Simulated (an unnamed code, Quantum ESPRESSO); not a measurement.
# Ballistic conductance of 12 atomic-chain junctions in two codes

Do pwcond's layer matching and a second code's give the same conductance at the Fermi level?

**Method.** Quantum ESPRESSO 7.5 (pw.x, pwcond.x; lead and junction from one periodic cell, ewind 4 Ry, epsproj 1e-5, nz1 7) and the unnamed code (PAW) on the same atoms. Geometries are as built. G counts both spins, in G₀ = 2e²/h = 77.48 µS.

Results:

```
                                                           junction           level of pw.x  lead channels per spin  pwcond (G₀)  unnamed (G₀)  ratio  resistance (kΩ)
  Mo chain with one atom pushed 0.5 Å aside at constant bond length     LDA, GBRV ultrasoft                    6.00         5.95         5.95   1.00             2.17
                          Ir chain with one bond drawn out by 0.3 Å     PBE, GBRV ultrasoft                    6.00         5.58         5.48   1.02             2.31
                           W chain with one bond drawn out by 0.3 Å            LDA, JTH PAW                    6.00         5.27         5.23   1.01             2.45
  Nb chain with one atom pushed 1.0 Å aside at constant bond length     PBE, GBRV ultrasoft                    6.00         5.15         5.11   1.01             2.51
  Ru chain with one atom pushed 1.0 Å aside at constant bond length     PBE, GBRV ultrasoft                    6.00         4.19         4.08   1.03             3.08
  Pd chain with one atom pushed 0.5 Å aside at constant bond length     PBE, GBRV ultrasoft                    4.00          3.9          3.9   1.00             3.31
                           W chain with one bond drawn out by 0.6 Å            PBE, JTH PAW                    6.00         3.75         3.64   1.03             3.44
                          Ir chain with a S atom on top of one atom     PBE, GBRV ultrasoft                    6.00         3.74         3.47   1.08             3.45
                          Ru chain with a N atom on top of one atom     PBE, GBRV ultrasoft                    6.00         3.67         3.56   1.03             3.52
Rh chain with one atom pushed 0.5 Å aside at constant bond length ‡  PBEsol, GBRV ultrasoft                    5.00         3.57         3.76   0.95             3.61
                                  Rh chain with one Pt atom in line     PBE, GBRV ultrasoft                    4.00         3.54         3.52   1.01             3.65
Co chain with one atom pushed 0.5 Å aside at constant bond length †     LDA, GBRV ultrasoft                       -         3.42         3.41   1.00             3.77
```

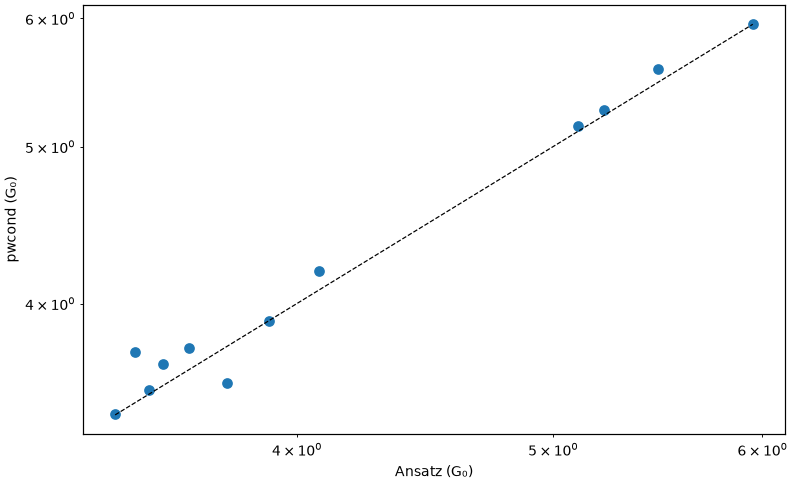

Conductance by pwcond against that by the unnamed code.

What this shows: The conductance spans 3.42 to 5.95 G₀. The codes agree within 5 % on 11 and within 15 % on 12 of 12 junctions; the widest gap is a ratio of 1.08 (Ir chain with a S atom on top of one atom). By hand, for the first row: R = 12.906 kΩ / 5.95 = 2.17 kΩ.

What the numbers leave out: ‡ marks rows that fail one of these tests: mean channel counts within 15 %, counts alike on 88 % of the mesh's weight, T within a factor of two, a step under 100 meV across the lead's period. They stay in the counts above, and unmarked rows can lie close to these limits. † keeps a magnetic moment. Rows without a moment ran or ended unpolarised, and spin-orbit coupling is left out; chains of 4d and 5d metals may be magnetic. Leads are short and chains strain pwcond's reduced basis. Rows were grouped by the size of G.

Wall times in the study that this comes from, which may hold more runs than are used here, on shared hosts:

| program | run | level | formula | atoms | k-mesh | cutoff | hardware | runs | wall time |
| --- | --- | --- | --- | --- | --- | --- | --- | --- | --- |
| unnamed code | SCF and transmission | LDA | Mo; W | 14 to 15 | 1×1×4 | 420 eV | 4 threads of Arm Neoverse V2 | 2 | 49 to 54 s each |
| unnamed code | SCF and transmission | PBE | various | 14 to 16 | 1×1×4 | 420 eV | 4 threads of Arm Neoverse V2 | 5 | 40 s to 1.7 min each |
| unnamed code | SCF and transmission | PBE | Ru; Pd; W | 14 to 15 | 1×1×4 | 420 eV | 4 threads of Arm Neoverse N1 | 3 | 1.7 to 12 min each |
| unnamed code | SCF and transmission | PBEsol | Rh | 15 | 1×1×4 | 420 eV | 4 threads of AMD EPYC 7B13 (Zen 3) | 1 | 69 s |
| unnamed code | SCF and transmission | LDA, spin-polarised | Co | 11 | 1×1×4 | 420 eV | 4 threads of AMD EPYC 7B13 (Zen 3) | 1 | 1.7 min |

Each time is that of one step. Some steps read the files of earlier runs, which need not all be listed here.

[Logs are printed without paths, hosts, clocks, repeated set-up lines and the standing remarks that a program may print on its own settings, such as how far it seeks lower states.]
